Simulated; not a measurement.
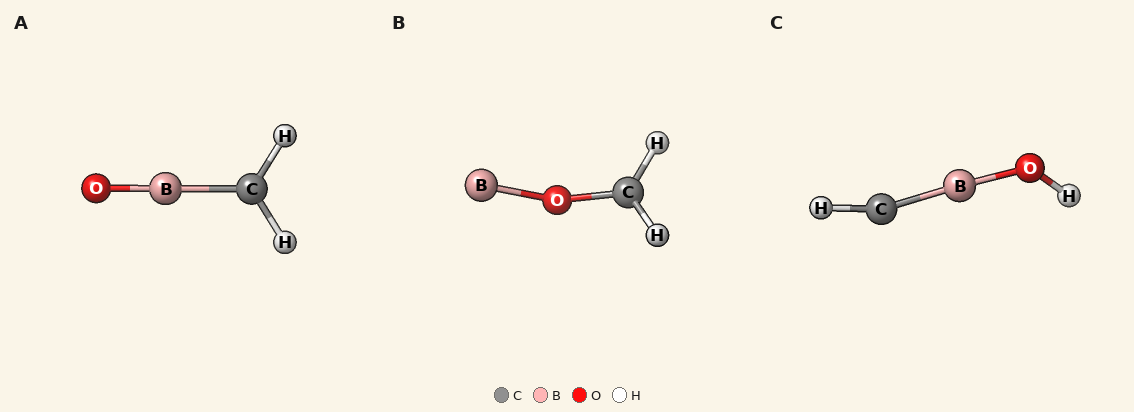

3 stationary structures of one formula. Charge +1, singlet. Geometries: PBE-D4/def2-SVP. Electronic energies: PBE-D4/def2-SVP, without zero-point energy. No frequency run is at hand to confirm each as a minimum.

### Rank them by energy, lowest first.

A is lowest; C lies 1.328 eV above it, B lies 1.597 eV above it.

Time and hardware: 3 timed runs behind this (inputs of 5 atoms) took 4.3 to 7 s of wall time each, on 2 threads of Arm Neoverse V2. The hosts were shared, and the program was a development build.
